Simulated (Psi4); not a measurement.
Property calculation, with input and output: CAlClFNO

CAlClFNO, SMILES O=C=[N][Al]([F])[Cl], computed with M06-2X/cc-pVDZ, RKS (Psi4 1.11).

The geometry comes from this level: PBE0-D4/def2-TZVP.

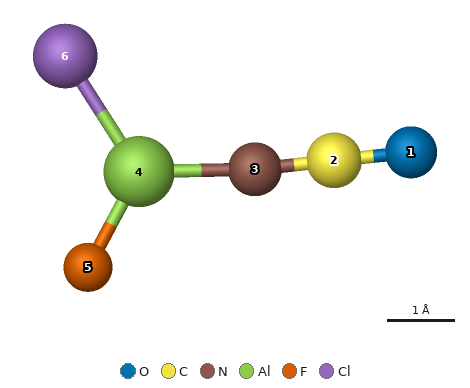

Fig. 1: The structure (ball-and-stick view, seen on its broad side; atoms are numbered from 1 in the order of the input). Sticks mark near contacts. Bond lengths as drawn: Al–Cl 2.06 Å, Al–F 1.63 Å, Al–N 1.74 Å, C–N 1.20 Å and C–O 1.16 Å.

## Input (job.in)
```
memory 1600 MB

molecule molecule1 {
  0 1
  O     -3.26166729    -0.56937448     4.44822632
  C     -1.95492168    -0.46241598     2.68643466
  N     -0.60735798    -0.37095324     0.87267552
  Al     1.31298171     0.06254993    -1.76387036
  F      2.60631027    -2.39655067    -3.10368619
  Cl     1.98421243     3.61580197    -3.22727428
  units au
  symmetry c1
}

set {
  basis cc-pVDZ
  puream true
  scf_type df
  dft_radial_points 99
  dft_spherical_points 590
  df_basis_scf cc-pvdz-jkfit
}

result, w = energy("m06-2x", return_wfn=True)
oeprop(w, "DIPOLE", "QUADRUPOLE", "MULLIKEN_CHARGES", "LOWDIN_CHARGES", title="M06-2X")
```

Launched with:
```bash
psi4 -i job.in -o job.out -n 1
```

## The program's output
```
Psi4 1.11 release

   => Loading Basis Set <=

    Name: CC-PVDZ
    Role: ORBITAL
    Keyword: BASIS

         ---------------------------------------------------------
                                   SCF
                              RKS Reference
                        1 Threads,   1525 MiB Core
         ---------------------------------------------------------

  ==> Geometry <==

    Molecular point group: c1
    Full point group: C1

    Geometry (in Bohr), charge = 0, multiplicity = 1:

       Center              X                  Y                   Z               Mass
    ------------   -----------------  -----------------  -----------------  -----------------
         O           -3.832594008003    -1.079732935728     5.292532595716    15.994914619570
         C           -2.525848398003    -0.972774435728     3.530740935716    12.000000000000
         N           -1.178284698003    -0.881311695728     1.716981795716    14.003074004430
         AL           0.742054991997    -0.447808525728    -0.919564084284    26.981538530000
         F            2.035383551997    -2.906909125728    -2.259379914284    18.998403162730
         CL           1.413285711997     3.105443514272    -2.382968004284    34.968852682000

  Running in c1 symmetry.

  Rotational constants: A =      0.13278  B =      0.03903  C =      0.03016 [cm^-1]
  Rotational constants: A =   3980.69711  B =   1170.14690  C =    904.31794 [MHz]
  Nuclear repulsion =  298.716656658185627

  Charge       = 0
  Multiplicity = 1
  Electrons    = 60
  Nalpha       = 30
  Nbeta        = 30

  ==> Algorithm <==

  SCF Algorithm Type is DF.
  DIIS enabled.
  MOM disabled.
  Fractional occupation disabled.
  Guess Type is SAD.
  Energy threshold   = 1.00e-06
  Density threshold  = 1.00e-06
  Integral threshold = 1.00e-12

  ==> Primary Basis <==

  Basis Set: CC-PVDZ
    Blend: CC-PVDZ
    Number of shells: 40
    Number of basis functions: 92
    Number of Cartesian functions: 98
    Spherical Harmonics?: true
    Max angular momentum: 2

  ==> DFT Potential <==

   => LibXC <=

    Version 7.1.2

   => Composite Functional: M06-2X <=

    Deriv               =              1
    GGA                 =           TRUE
    Meta                =           TRUE

    Exchange Hybrid     =           TRUE
    MP2 Hybrid          =          FALSE

   => Exchange Functionals <=

    1.0000   XC_HYB_MGGA_X_M06_2X

   => Exact (HF) Exchange <=

    0.5400               HF

   => Correlation Functionals <=

    1.0000   XC_MGGA_C_M06_2X

   => LibXC Density Thresholds  <==

    XC_MGGA_C_M06_2X:  1.00E-12
    XC_HYB_MGGA_X_M06_2X:  1.00E-15

   => Molecular Quadrature <=

    Radial Scheme          =       TREUTLER
    Pruning Scheme         =           NONE
    Nuclear Scheme         =       TREUTLER

    Blocking Scheme        =         OCTREE
    BS radius alpha        =              1
    Pruning alpha          =              1
    Radial Points          =             99
    Spherical Points       =            590
    Total Points           =         334602
    Total Blocks           =           2507
    Max Points             =            256
    Max Functions          =             92
    Weights Tolerance      =       1.00E-15

   => Loading Basis Set <=

    Name: CC-PVDZ-JKFIT
    Role: JKFIT
    Keyword: DF_BASIS_SCF

  ==> Integral Setup <==

  DFHelper Memory: AOs need 0.033 GiB; user supplied 0.033 GiB.
  SCF_SUBTYPE=INCORE selected. In-core MEM_DF algorithm will be used.
  Using in-core AOs.

  ==> MemDFJK: Density-Fitted J/K Matrices <==

    J tasked:                   Yes
    K tasked:                   Yes
    wK tasked:                   No
    Memory [MiB]:                34
    Algorithm:                 Core
    Schwarz Cutoff:           1E-12
    Mask sparsity (%):       5.7420
    Fitting Condition:        1E-10

   => Auxiliary Basis Set <=

  Basis Set: CC-PVDZ-JKFIT
    Blend: CC-PVDZ-JKFIT
    Number of shells: 168
    Number of basis functions: 504
    Number of Cartesian functions: 584
    Spherical Harmonics?: true
    Max angular momentum: 3

  Cached 50.0% of DFT collocation blocks in 0.790 [GiB].

  Minimum eigenvalue in the overlap matrix is 4.1974409802E-03.
  Reciprocal condition number of the overlap matrix is 1.0689153090E-03.
    Using symmetric orthogonalization.

  ==> Pre-Iterations <==

  SCF Guess: Superposition of Atomic Densities via on-the-fly atomic UHF (no occupation information).

   -------------------------
    Irrep   Nso     Nmo
   -------------------------
     A         92      92
   -------------------------
    Total      92      92
   -------------------------

  ==> Iterations <==

                           Total Energy        Delta E     RMS |[F,P]|

   @DF-RKS iter SAD:  -969.74994723760312   -9.69750e+02   0.00000e+00
   @DF-RKS iter   1:  -970.42856783243883   -6.78621e-01   8.08015e-03 ADIIS/DIIS
   @DF-RKS iter   2:  -970.37401920501293    5.45486e-02   9.24131e-03 ADIIS/DIIS
   @DF-RKS iter   3:  -970.64092159670349   -2.66902e-01   8.56851e-04 ADIIS/DIIS
   @DF-RKS iter   4:  -970.64332932973059   -2.40773e-03   3.86107e-04 ADIIS/DIIS
   @DF-RKS iter   5:  -970.64377487833588   -4.45549e-04   1.43301e-04 ADIIS/DIIS
   @DF-RKS iter   6:  -970.64384584642539   -7.09681e-05   1.80135e-05 DIIS
   @DF-RKS iter   7:  -970.64384739105719   -1.54463e-06   5.26252e-06 DIIS
   @DF-RKS iter   8:  -970.64384754844718   -1.57390e-07   1.36268e-06 DIIS
   @DF-RKS iter   9:  -970.64384755929223   -1.08450e-08   8.72132e-07 DIIS
  Energy and wave function converged.

  ==> Post-Iterations <==

   Electrons on quadrature grid:
      Ntotal   =   60.0000003586 ; deviation = 3.586e-07

    Orbital Energies [Eh]
    ---------------------

    Doubly Occupied:

       1A   -102.671796     2A    -56.965381     3A    -25.248576
       4A    -19.699513     5A    -14.788034     6A    -10.711654
       7A     -9.819142     8A     -7.538386     9A     -7.535040
      10A     -7.534450    11A     -4.476655    12A     -2.979690
      13A     -2.977777    14A     -2.976951    15A     -1.314467
      16A     -1.247423    17A     -1.050347    18A     -0.932010
      19A     -0.664460    20A     -0.600560    21A     -0.564184
      22A     -0.559396    23A     -0.558480    24A     -0.521346
      25A     -0.521082    26A     -0.474115    27A     -0.418811
      28A     -0.414861    29A     -0.387062    30A     -0.380938

    Virtual:

      31A     -0.017088    32A     -0.011115    33A      0.060746
      34A      0.091456    35A      0.105911    36A      0.125901
      37A      0.187649    38A      0.206080    39A      0.219550
      40A      0.264886    41A      0.302198    42A      0.316167
      43A      0.350862    44A      0.379387    45A      0.441784
      46A      0.453564    47A      0.510548    48A      0.514390
      49A      0.573771    50A      0.622971    51A      0.660374
      52A      0.725151    53A      0.737421    54A      0.788402
      55A      0.804647    56A      0.840603    57A      0.860693
      58A      0.896050    59A      0.921928    60A      0.934080
      61A      1.028385    62A      1.087747    63A      1.090000
      64A      1.158372    65A      1.162229    66A      1.189235
      67A      1.250149    68A      1.347434    69A      1.358615
      70A      1.383396    71A      1.401329    72A      1.420550
      73A      1.514146    74A      1.569800    75A      1.878689
      76A      1.878948    77A      2.018569    78A      2.282744
      79A      2.304430    80A      2.381556    81A      2.680266
      82A      2.680427    83A      2.756974    84A      2.931804
      85A      3.341005    86A      3.345145    87A      3.527805
      88A      3.664449    89A      3.673512    90A      3.682028
      91A      3.729170    92A      3.761687

    Final Occupation by Irrep:
              A
    DOCC [    30 ]
    NA   [    30 ]
    NB   [    30 ]

  @DF-RKS Final Energy:  -970.64384755929223

   => Energetics <=

    Nuclear Repulsion Energy =            298.7166566581856273
    One-Electron Energy =               -1935.1028483820887232
    Two-Electron Energy =                 703.0780892857731033
    DFT Exchange-Correlation Energy =     -37.3357451211622831
    Empirical Dispersion Energy =           0.0000000000000000
    VV10 Nonlocal Energy =                  0.0000000000000000
    Total Energy =                       -970.6438475592922259

Computation Completed

Properties will be evaluated at   0.000000,   0.000000,   0.000000 [a0]

Properties computed using the SCF density matrix

 Multipole Moments:

 ------------------------------------------------------------------------------------
     Multipole            Electronic (a.u.)      Nuclear  (a.u.)        Total (a.u.)
 ------------------------------------------------------------------------------------

 L = 1.  Multiply by 2.5417464519 to convert [e a0] to [Debye]
 Dipole X            :          2.1154208           -2.0728114            0.0426094
 Dipole Y            :          0.0149060            0.1651548            0.1800608
 Dipole Z            :         -2.8286374            2.7443706           -0.0842669
 Magnitude           :                                                    0.2033184

 ------------------------------------------------------------------------------------

	total time  =         18 seconds =       0.30 minutes

Properties will be evaluated at   0.000000,   0.000000,   0.000000 [a0]

Properties computed using the M06-2X density matrix

 Multipole Moments:

 ------------------------------------------------------------------------------------
     Multipole            Electronic (a.u.)      Nuclear  (a.u.)        Total (a.u.)
 ------------------------------------------------------------------------------------

 L = 1.  Multiply by 2.5417464519 to convert [e a0] to [Debye]
 Dipole X            :          2.1154208           -2.0728114            0.0426094
 Dipole Y            :          0.0149060            0.1651548            0.1800608
 Dipole Z            :         -2.8286374            2.7443706           -0.0842669
 Magnitude           :                                                    0.2033184

 L = 2.  Multiply by 1.3450342976 to convert [e a0^2] to [Debye ang]
 Quadrupole XX       :       -277.9305717          243.9070286          -34.0235431
 Quadrupole XY       :        -71.4277577           72.1579467            0.7301889
 Quadrupole XZ       :        342.4576874         -337.4553451            5.0023423
 Quadrupole YY       :       -299.0516397          263.0435568          -36.0080829
 Quadrupole YZ       :        138.2014993         -138.2556061           -0.0541068
 Quadrupole ZZ       :       -509.8649856          472.9912594          -36.8737263
 Traceless XX        :         84.3518273          -82.7402530            1.6115743
 Traceless YY        :         63.2307593          -63.6037248           -0.3729655
 Traceless ZZ        :       -147.5825866          146.3439778           -1.2386088

 ------------------------------------------------------------------------------------
  Mulliken Charges: (a.u.)
   Center  Symbol    Alpha    Beta     Spin     Total
       1     O     4.08551  4.08551  0.00000 -0.17102
       2     C     2.86292  2.86292  0.00000  0.27417
       3     N     3.65846  3.65846  0.00000 -0.31693
       4    AL     6.12156  6.12156  0.00000  0.75687
       5     F     4.69211  4.69211  0.00000 -0.38423
       6    CL     8.57943  8.57943  0.00000 -0.15887

   Total alpha = 30.00000, Total beta = 30.00000, Total charge = -0.00000

  Lowdin Charges: (a.u.)
   Center  Symbol    Alpha    Beta     Spin     Total
       1     O     3.96783  3.96783  0.00000  0.06434
       2     C     3.03040  3.03040  0.00000 -0.06081
       3     N     3.54062  3.54062  0.00000 -0.08124
       4    AL     6.44775  6.44775  0.00000  0.10450
       5     F     4.56522  4.56522  0.00000 -0.13044
       6    CL     8.44818  8.44818  0.00000  0.10364

  Total alpha = 30.00000, Total beta = 30.00000, Total charge = -0.00000

    Psi4 run time: 0:00:18.36
```

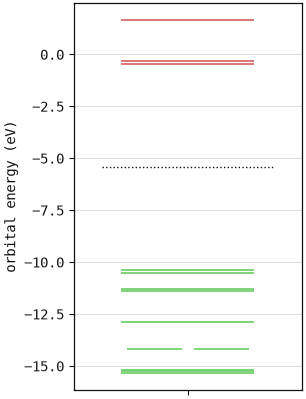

Fig. 2: Orbital energies near the frontier; the dotted line parts filled from empty levels, and levels within 0.02 eV of each other stand side by side. Highest filled −10.37 eV, lowest empty −0.47 eV, 9.90 eV apart.

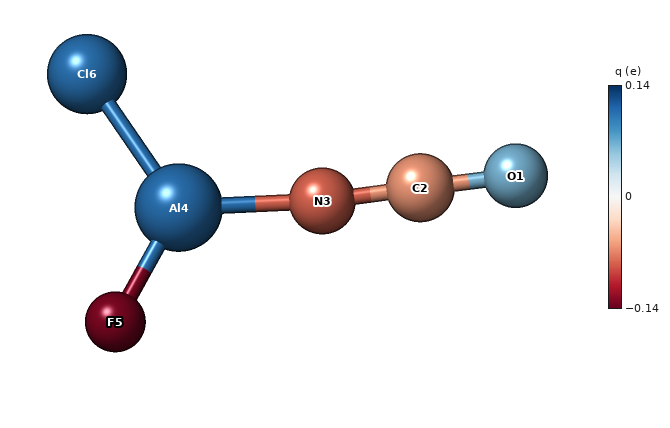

Fig. 3: Löwdin charges, as the colour of each atom (ball-and-stick view, seen at a tilt; atoms are numbered from 1 in the order of the input). By element: O +0.06, C −0.06, N −0.08, Al +0.10, F −0.13 and Cl +0.10 e.

## Results in brief

```tsv
quantity	value
outcome	converged
total energy	−970.643848 hartree
basis functions	92
HOMO	−10.37 eV
LUMO	−0.46 eV
dipole moment	0.52 D
hardware	1 thread of Intel Xeon @ 2.90GHz (Ice Lake), 16 GiB of memory available, shared host
wall time	20 s
peak memory	1.1 GiB
```
